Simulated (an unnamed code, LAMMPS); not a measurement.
# Amorphous Zn25Hg15S40 (80 atoms): cost and accuracy of settings, part 2 of 3

Aim: see how far forces, energy and pressure of amorphous Zn25Hg15S40 (80 atoms) move when the settings change, and what each change costs. A setting counts as converged where the r.m.s. difference of forces stays under 1 % of the r.m.s. force.

unnamed code; Kohn-Sham DFT, PBE, PAW (set soft_2), plane waves.

The cell: 25 Zn, 15 Hg and 40 S. The quench rate of 3 K/ps far exceeds what a furnace or splat quench reaches. The starting topology of bonds comes from the classical model. The Brillouin zone is sampled at Γ only, in a cell whose shortest periodic width is 12 Å. Spin–orbit coupling is left out.

So far. Step 3 (Plane-wave single point): The r.m.s. force component of 0.29 eV/Å and the pressure of 0.14 GPa set the scale for the differences below.

**4. Dispersion D3(BJ)**

Semilocal functionals miss long-range dispersion, so a term for it is added. Such a term doesn't depend on the density, so the levels stay.

This step: Kohn-Sham DFT, PBE+D3(BJ), PAW (set soft_2), plane waves (unnamed code).

Contents of input.yaml:

```yaml
crystal:
  lattice:
    - [12.1288, 0.0, 0.0]
    - [0.0, 12.1288, 0.0]
    - [0.0, 0.0, 12.1288]
  atoms:
    [... the 80 atom lines of step 3 ...]
kpoints:
  mp_grid: { grid: [1, 1, 1] }
hamiltonian:
  xc: pbe
  dispersion: d3bj
scf:
  occupations: { method: fermi_dirac, width: 0.05 }
output:
  forces: true
  stress: true
  populations: intrinsic
  dos:
    method: { smearing: { sigma: 0.1 } }
    de: 0.1
    projected: { site_lists: { Hg: [Hg], S: [S], Zn: [Zn] } }
  eigenvalues: true
```

On the command line:

```sh
$ dft run input.yaml --threads 8 --pin off --max-ram 15872MiB --backend cpu --events-out ev --progress --plain --runs-dir out
```

Numbers of over 12 decimals in the logs are rounded to 6 here.

The program printed:

```text
[...]
Crystal: 80 atoms, lattice volume = 1784.241 Å³
Basis set: ecut = 420 eV, 34889 PW (Γ), exchange–correlation on 180×180×180 points (8 copies of the dense FFT grid, shifted against one another)
Bands: 504, of which v1, the nominal top of the filled ones, is band 420 counted from 1 (419 counted from 0)
Symmetry: 1 space group operations
[...]
k-points: 1
[...]
SCF iter   1: F=—  HF=-326311.641411 eV  |F-HF|=—  |Δ(HF+E_count)|=         —  Δρ=3.25e-3  dr2=7.74e-1  ethr=1.77e-3  ⟨swp⟩=6.0  Hψ=1813  notcnv=0  defer=25
[...]
SCF iter  17: F=—  HF=-326311.568682 eV  |F-HF|=—  |Δ(HF+E_count)|=   4.74e-8  Δρ=2.40e-6  dr2=2.19e-7  ethr=6.59e-11  ⟨swp⟩=2.0  Hψ=744  notcnv=0  defer=67
SCF iter  18: F=-326311.568682 eV  HF=-326311.568682 eV  |F-HF|=8.46e-8  |Δ(HF+E_count)|=   7.10e-9  Δρ=1.58e-6  dr2=9.98e-8  ethr=1.19e-11  ⟨swp⟩=10.0  Hψ=2176  notcnv=0
SCF 1 converged in 18 iterations: F = -326311.568682 eV  dr2 = 9.98e-8
[...]
SCF converged after 18 iterations
Free energy (F): -326311.568682 eV
[...]
Internal energy: -326311.404530 eV  (E = F + TS)
E sigma→0 (E₀):  -326311.486606 eV
Entropy (-TS):   -0.164152 eV (-2.052 meV/atom)
Fermi energy:    7.171231 eV
[...]
Σ components = -326311.568682   (vs F -326311.568682, Δ=0.00e0)
--- Forces (eV/Å), atoms counted from 1 ---
  atom   1  Zn    -0.08098891    -0.12205639     0.13831141
  atom   2  Zn     0.02364770     0.00034145     0.10618620
  atom   3  Zn    -0.10763958    -0.24776080     0.04541624
  atom   4  Zn     0.09791963    -0.68336499    -0.23650970
[...]
atom  80  S     -0.15572937     0.59539319     0.02001806
  max |Σ_I F_I| component: 3.01e-5 eV/Å
--- Stress (GPa, compression-positive) ---
       -1.575550       0.395444      -0.449016
        0.395444      -1.454882       0.356200
       -0.449016       0.356200      -3.587382
  P = ⅓ Tr σ = -2.2059 GPa (-22.059 kbar)
--- Band table (eV) ---
[...]
--- intrinsic populations: 80 sites ---
  site symbol       q [e]
     0     Zn     10.7686
     1     Zn     10.7790
     2     Zn     10.7548
[...]
79      S      7.1859
  spilling = 0.000000 (of n_electrons = 840.000000)
```

Wall time 22 s (8 threads of Intel Xeon Platinum 8259CL at 2.50GHz (Skylake/Cascade Lake), shared host); peak memory 2.9 GiB; 2.7 min of CPU time.

Forces differ from the reference by 8.5 meV/Å r.m.s., 2.9 % of their size; the pressure by -2.4 GPa.

**5. JTH PAW set (1080 eV)**

Another set of potentials is tried, to see how much of the result hangs on them. The valence count goes from 840 to 720 electrons, so the frozen core changes too. Besides, the cutoff goes from 420 to 1080 eV.

This step: Kohn-Sham DFT, PBE, PAW (jth set), plane waves (unnamed code).

input.yaml, the sections that differ from step 4:

```yaml
hamiltonian:
  xc: pbe
  pseudopotentials: { kind: paw, source: jth }
output:
  forces: true
  stress: true
  populations: true
  dos:
    method: { smearing: { sigma: 0.15 } }
    de: 0.1
    projected: { site_lists: { Hg: [Hg], S: [S], Zn: [Zn] } }
  eigenvalues: true
# crystal, kpoints, scf: as in step 4
```

The program printed:

```text
Warning: <dir> the checks of this Zn dataset prove no rule for summing its radial tables, as where they were carried onto another mesh than they were made on, and Gregory's rule is taken, under which a leading mesh point left out moves its sums only by what lay on the interval it spanned. [...]
Warning: <dir> the checks of this Hg dataset prove no rule for summing its radial tables, as where they were carried onto another mesh than they were made on, and Gregory's rule is taken, under which a leading mesh point left out moves its sums only by what lay on the interval it spanned. [...]
Warning: <dir> the checks of this S dataset prove no rule for summing its radial tables, as where they were carried onto another mesh than they were made on, and Gregory's rule is taken, under which a leading mesh point left out moves its sums only by what lay on the interval it spanned. [...]
Zn: the atomic-orbital manifold (DFT+U, Löwdin projections, local orbitals and cRPA, Wannier's trial orbitals, embedding regions) does not hold these wavefunctions of the record as the file stores them: 0S (norm 16.808163, read as unbound), 0P (norm 5.918536, [...]
[...]
Crystal: 80 atoms, lattice volume = 1784.241 Å³
Basis set: ecut = 1080 eV, 143761 PW (Γ), exchange–correlation on 320×320×320 points (8 copies of the dense FFT grid, shifted against one another)
Bands: 440, of which v1, the nominal top of the filled ones, is band 360 counted from 1 (359 counted from 0)
Symmetry: 1 space group operations
[...]
k-points: 1
[...]
SCF iter   1: F=—  HF=-283341.065113 eV  |F-HF|=—  |Δ(HF+E_count)|=         —  Δρ=4.90e-2  dr2=9.33e1  ethr=3.10e-3  ⟨swp⟩=11.0  Hψ=3340  notcnv=0  defer=43
[...]
SCF iter  22: F=—  HF=-283323.508011 eV  |F-HF|=—  |Δ(HF+E_count)|=   1.80e-8  Δρ=1.80e-6  dr2=1.26e-7  ethr=4.78e-11  ⟨swp⟩=2.0  Hψ=674  notcnv=0  defer=63
SCF iter  23: F=-283323.508011 eV  HF=-283323.508011 eV  |F-HF|=4.62e-8  |Δ(HF+E_count)|=   5.65e-9  Δρ=1.18e-6  dr2=5.47e-8  ethr=1.39e-11  ⟨swp⟩=22.0  Hψ=3801  notcnv=0
SCF 1 converged in 23 iterations: F = -283323.508011 eV  dr2 = 5.47e-8
[...]
SCF converged after 23 iterations
Free energy (F): -283323.508011 eV
[...]
Internal energy: -283323.342971 eV  (E = F + TS)
E sigma→0 (E₀):  -283323.425491 eV
Entropy (-TS):   -0.165040 eV (-2.063 meV/atom)
Fermi energy:    6.995611 eV
[...]
Σ components = -283323.508011   (vs F -283323.508011, Δ=0.00e0)
--- Forces (eV/Å), atoms counted from 1 ---
  atom   1  Zn    -0.07795897    -0.11800550     0.14195283
  atom   2  Zn     0.02189526     0.00649218     0.09840563
  atom   3  Zn    -0.10593146    -0.24209517     0.03519132
  atom   4  Zn     0.11691263    -0.68791905    -0.23893421
[...]
atom  80  S     -0.13861646     0.62957777     0.02837364
  max |Σ_I F_I| component: 7.37e-5 eV/Å
--- Stress (GPa, compression-positive) ---
        0.773764       0.402554      -0.441400
        0.402554       0.941630       0.360273
       -0.441400       0.360273      -1.210805
  P = ⅓ Tr σ = 0.1682 GPa (1.682 kbar)
--- Band table (eV) ---
[...]
--- Löwdin populations: 80 sites ---
  site symbol       q [e]
     0     Zn     10.7251
     1     Zn     10.7456
     2     Zn     10.7194
[...]
79      S      6.7263
  spilling = 0.007957 (of n_electrons = 720.000000)
```

Run time: 1.7 min. Hardware: 8 threads; peak memory 11 GiB; 13 min of CPU time.

Notices of the run: radial quadrature taken.

Keys that differ from the reference: hamiltonian.pseudopotentials.kind = "paw" and hamiltonian.pseudopotentials.source = "jth".

Forces differ from the reference by 9.0 meV/Å r.m.s., 3.1 % of their size; the pressure by +0.024 GPa.

**6. Cutoff 200 eV**

A lower cutoff means fewer plane waves; the question is what that does to the forces. It goes from 420 to 200 eV.

This step: Kohn-Sham DFT, PBE, PAW (set soft_2), plane waves (unnamed code).

input.yaml: that of step 5 with these lines changed.

```diff
@@ -11,3 +11,2 @@
   xc: pbe
-  pseudopotentials: { kind: paw, source: jth }
 scf:
@@ -23 +22,3 @@
   eigenvalues: true
+basis:
+  ecutwfc: "200 eV"
```

The program printed:

```text
Warning: basis.ecutwfc = 200 eV is below the records' recommended 420 eV, and the density's cutoff is lower with it unless basis.ecutrho_ratio is high enough to keep the records' density cutoff: compare with a run at a higher cutoff
[...]
Crystal: 80 atoms, lattice volume = 1784.241 Å³
Basis set: ecut = 200 eV, 11459 PW (Γ), exchange–correlation on 120×120×120 points (8 copies of the dense FFT grid, shifted against one another)
Bands: 504, of which v1, the nominal top of the filled ones, is band 420 counted from 1 (419 counted from 0)
Symmetry: 1 space group operations
[...]
k-points: 1
[...]
SCF iter   1: F=—  HF=-326009.994605 eV  |F-HF|=—  |Δ(HF+E_count)|=         —  Δρ=7.38e-2  dr2=5.03e1  ethr=1.77e-3  ⟨swp⟩=5.0  Hψ=1626  notcnv=0  defer=67
[...]
SCF iter  20: F=-325958.079951 eV  HF=-325958.079951 eV  |F-HF|=2.76e-8  |Δ(HF+E_count)|=   1.06e-8  Δρ=1.10e-6  dr2=4.13e-8  ethr=1.19e-11  ⟨swp⟩=10.0  Hψ=1988  notcnv=0
SCF 1 converged in 20 iterations: F = -325958.079951 eV  dr2 = 4.13e-8
[...]
SCF converged after 20 iterations
Free energy (F): -325958.079951 eV
[...]
Internal energy: -325957.914497 eV  (E = F + TS)
E sigma→0 (E₀):  -325957.997224 eV
Entropy (-TS):   -0.165453 eV (-2.068 meV/atom)
Fermi energy:    7.140559 eV
[...]
--- Forces (eV/Å), atoms counted from 1 ---
  atom   1  Zn    -0.13497585    -0.10672262     0.14050385
  atom   2  Zn    -0.03458155    -0.07273699     0.09879940
  atom   3  Zn    -0.07975904    -0.20782396    -0.02520250
  atom   4  Zn    -0.00609886    -0.54777688    -0.15278908
  atom   5  Zn     0.11503787    -0.20763294    -0.11282260
  atom   6  Zn    -0.25888600    -0.18509612     0.23457094
  atom   7  Zn     0.44950122    -0.16035955    -0.05663539
  atom   8  Zn    -0.29643791    -0.17387604    -0.11978155
  atom   9  Zn    -0.17825368     0.22674775     0.05078268
  atom  10  Zn     0.03987622     0.32112893    -0.15891144
  atom  11  Zn    -0.03685554    -0.05342415     0.36207009
  atom  12  Zn     0.10628485    -0.15927093    -0.31015471
  atom  13  Zn    -0.21301660     0.17330340     0.13703793
  atom  14  Zn     0.03511663    -0.19592725    -0.21053929
[...]
atom  79  S     -0.39864140     0.19850066     0.38178067
  atom  80  S     -0.13569792     0.60808781     0.01821000
  max |Σ_I F_I| component: 1.34e-4 eV/Å
--- Stress (GPa, compression-positive) ---
        1.109911       0.463621      -0.445285
        0.463621       1.301040       0.324242
       -0.445285       0.324242      -0.699888
  P = ⅓ Tr σ = 0.5704 GPa (5.704 kbar)
--- Band table (eV) ---
[...]
--- Löwdin populations: 80 sites ---
  site symbol       q [e]
     0     Zn     10.7366
     1     Zn     10.7453
     2     Zn     10.7234
[...]
79      S      7.0152
  spilling = 0.009379 (of n_electrons = 840.000000)
```

Run time: 10 s. Hardware: 8 threads; peak memory 1.3 GiB.

The program notes that the cutoff lies under the one recommended for these potentials.

Forces differ from the reference by 73 meV/Å r.m.s., 25 % of their size, far over a tolerance of 1 %; the energy by +4114 meV/atom and the pressure by +0.43 GPa. The setting is coarser than the default on purpose.

**7. Functional r2SCAN (500 eV)**

The meta-GGA r2SCAN uses the kinetic energy density as well as the density and its gradient. Besides, the cutoff goes from 420 to 500 eV.

This step: Kohn-Sham DFT, r2SCAN, PAW (set soft_2), plane waves (unnamed code).

input.yaml: that of step 6 with these lines changed.

```diff
@@ -10,3 +10,3 @@
 hamiltonian:
-  xc: pbe
+  xc: r2scan
 scf:
@@ -22,3 +22 @@
   eigenvalues: true
-basis:
-  ecutwfc: "200 eV"
```

The program printed:

```text
[...]
Crystal: 80 atoms, lattice volume = 1784.241 Å³
Basis set: ecut = 500 eV, 45385 PW (Γ), exchange–correlation on 360×360×360 points (64 copies of the dense FFT grid, shifted against one another)
Bands: 504, of which v1, the nominal top of the filled ones, is band 420 counted from 1 (419 counted from 0)
Symmetry: 1 space group operations
[...]
k-points: 1
[...]
SCF iter   1: F=—  HF=-326827.366411 eV  |F-HF|=—  |Δ(HF+E_count)|=         —  Δρ=1.31e-2  dr2=2.23e0  dr2_τ=4.87e-1  ethr=1.77e-3  ⟨swp⟩=6.0  Hψ=1827  notcnv=0  defer=28
[...]
SCF iter  19: F=—  HF=-326827.235627 eV  |F-HF|=—  |Δ(HF+E_count)|=   3.33e-8  Δρ=2.34e-6  dr2=2.10e-7  dr2_τ=1.19e-9  ethr=6.25e-11  ⟨swp⟩=2.0  Hψ=627  notcnv=0  defer=72
SCF iter  20: F=-326827.235627 eV  HF=-326827.235627 eV  |F-HF|=5.12e-8  |Δ(HF+E_count)|=   2.00e-8  Δρ=1.43e-6  dr2=7.18e-8  dr2_τ=4.83e-10  ethr=1.19e-11  ⟨swp⟩=11.0  Hψ=2308  notcnv=0
SCF 1 converged in 20 iterations: F = -326827.235627 eV  dr2 = 7.18e-8
[...]
SCF converged after 20 iterations
Free energy (F): -326827.235627 eV
[...]
Internal energy: -326827.080000 eV  (E = F + TS)
E sigma→0 (E₀):  -326827.157813 eV
Entropy (-TS):   -0.155627 eV (-1.945 meV/atom)
Fermi energy:    7.021062 eV
[...]
Σ components = -326827.235627   (vs F -326827.235627, Δ=0.00e0)
--- Forces (eV/Å), atoms counted from 1 ---
  atom   1  Zn    -0.09578671    -0.16138893     0.17867616
  atom   2  Zn    -0.01294869     0.03543890     0.14087624
  atom   3  Zn    -0.13179093    -0.26210057     0.08178589
  atom   4  Zn     0.08835356    -0.68145372    -0.23056149
[...]
atom  80  S     -0.16631127     0.58087447     0.04056683
  max |Σ_I F_I| component: 5.28e-5 eV/Å
--- Stress (GPa, compression-positive) ---
       -1.032261       0.419970      -0.533844
        0.419970      -0.994288       0.370401
       -0.533844       0.370401      -3.297530
  P = ⅓ Tr σ = -1.7747 GPa (-17.747 kbar)
--- Band table (eV) ---
[...]
--- Löwdin populations: 80 sites ---
  site symbol       q [e]
     0     Zn     10.7143
     1     Zn     10.7239
     2     Zn     10.6999
[...]
79      S      7.0461
  spilling = 0.009297 (of n_electrons = 840.000000)
```

The job ended after 58 s (8 threads; peak memory 5.4 GiB).

Forces differ from the reference by 49 meV/Å r.m.s., 17 % of their size; the pressure by -1.9 GPa.

**8. Changed: scf.n_extra_bands = 4 and scf.occupations.width = 0.01**

Changed here: scf.n_extra_bands = 4 and scf.occupations.width = 0.01.

This step: Kohn-Sham DFT, PBE, PAW (set soft_2), plane waves (unnamed code).

input.yaml: that of step 7 with these lines changed.

```diff
@@ -10,5 +10,6 @@
 hamiltonian:
-  xc: r2scan
+  xc: pbe
 scf:
-  occupations: { method: fermi_dirac, width: 0.05 }
+  occupations: { method: fermi_dirac, width: 0.01 }
+  n_extra_bands: 4
 output:
```

The program printed:

```text
[...]
Crystal: 80 atoms, lattice volume = 1784.241 Å³
Basis set: ecut = 420 eV, 34889 PW (Γ), exchange–correlation on 180×180×180 points (8 copies of the dense FFT grid, shifted against one another)
Bands: 424, of which v1, the nominal top of the filled ones, is band 420 counted from 1 (419 counted from 0)
Symmetry: 1 space group operations
[...]
k-points: 1
[...]
SCF iter   1: F=—  HF=-326287.228402 eV  |F-HF|=—  |Δ(HF+E_count)|=         —  Δρ=4.19e-3  dr2=1.19e0  ethr=1.77e-3  ⟨swp⟩=6.0  Hψ=1707  notcnv=0
[...]
SCF iter  15: F=—  HF=-326287.139259 eV  |F-HF|=—  |Δ(HF+E_count)|=   2.05e-8  Δρ=1.81e-6  dr2=1.35e-7  ethr=4.32e-11  ⟨swp⟩=2.0  Hψ=745  notcnv=0
SCF iter  16: F=-326287.139259 eV  HF=-326287.139259 eV  |F-HF|=5.32e-8  |Δ(HF+E_count)|=   4.77e-9  Δρ=1.25e-6  dr2=6.41e-8  ethr=1.19e-11  ⟨swp⟩=3.0  Hψ=1207  notcnv=0
SCF 1 converged in 16 iterations: F = -326287.139259 eV  dr2 = 6.41e-8
[...]
SCF converged after 16 iterations
Free energy (F): -326287.139259 eV
[...]
Internal energy: -326287.135232 eV  (E = F + TS)
E sigma→0 (E₀):  -326287.137246 eV
Entropy (-TS):   -0.004027 eV (-0.050 meV/atom)
Fermi energy:    7.165183 eV
[...]
Σ components = -326287.139259   (vs F -326287.139259, Δ=0.00e0)
--- Forces (eV/Å), atoms counted from 1 ---
  atom   1  Zn    -0.07988551    -0.10602111     0.14481367
  atom   2  Zn     0.01985611     0.00347723     0.09797088
  atom   3  Zn    -0.10379574    -0.24465910     0.04790553
  atom   4  Zn     0.12433214    -0.70395845    -0.24413019
[...]
atom  80  S     -0.14766269     0.58735641     0.02347276
  max |Σ_I F_I| component: 4.91e-5 eV/Å
--- Stress (GPa, compression-positive) ---
        0.757087       0.391595      -0.429113
        0.391594       0.902862       0.344749
       -0.429113       0.344749      -1.272676
  P = ⅓ Tr σ = 0.1291 GPa (1.291 kbar)
--- Band table (eV) ---
[...]
--- Löwdin populations: 80 sites ---
  site symbol       q [e]
     0     Zn     10.7441
     1     Zn     10.7571
     2     Zn     10.7301
[...]
79      S      7.0077
  spilling = 0.009608 (of n_electrons = 840.000000)
```

Elapsed: 18 s, on 8 threads; peak memory 2.8 GiB; 2.1 min of CPU time.

Forces differ from the reference by 21 meV/Å r.m.s., 7.1 % of their size, far over a tolerance of 1 %; the energy by +1.1 meV/atom.

**9. The ladder side by side**

Each row is set against the plane-wave reference (Kohn-Sham DFT, PBE, PAW (set soft_2), plane waves; r.m.s. force component 0.292 eV/Å). Energies are set beside the reference only for runs with its functional, potentials and electron count. The program adds a Pulay correction for the finite basis to its stress, so pressure follows the cutoff otherwise than in a code without one. Times are for 8 threads of Intel Xeon Platinum 8259CL at 2.50GHz (Skylake/Cascade Lake), shared host. The reference's time includes Bader charges and grids, which some other runs skip.

```tsv
run	Δ force, r.m.s. (meV/Å)	share of r.m.s. force (%)	Δ energy (meV/atom)	Δ pressure (GPa)	cycles	time	host memory (GiB)
reference	-	-	-	-	18	2.9 min	2.9
dispersion D3(BJ)	8.48	2.90	-	-2.35	18	22 s	2.9
JTH PAW set (1080 eV)	9.03	3.09	-	0.0241	23	1.7 min	11
cutoff 200 eV	72.6	24.9	4114	0.426	20	10 s	1.3
functional r2SCAN (500 eV)	49.2	16.8	-	-1.92	20	58 s	5.4
scf.n_extra_bands = 4 and scf.occupations.width = 0.01	20.6	7.07	1.11	-0.015	16	18 s	2.8
```

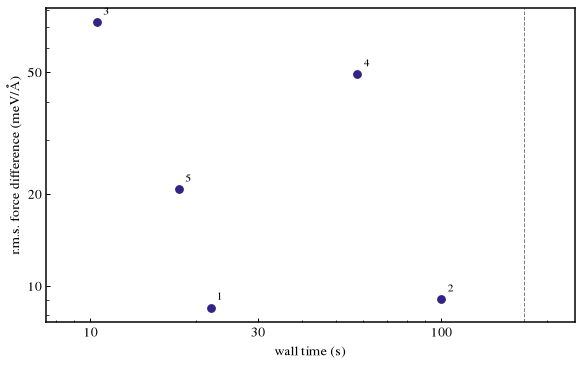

Force difference from the reference against wall time; the dashed line marks the reference's time. Points: 1 dispersion D3(BJ); 2 JTH PAW set (1080 eV); 3 cutoff 200 eV; 4 functional r2SCAN (500 eV); 5 scf.n_extra_bands = 4 and scf.occupations.width = 0.01.

(Continued in part 3 of 3.)

[Logs are printed without paths, hosts, clocks, repeated set-up lines and the standing remarks that a program may print on its own settings, such as how far it seeks lower states.]

[Hosts, paths, dates, database ids (printed as entryN), source tags and the programs' standing remarks are cut or masked in the printed files.]
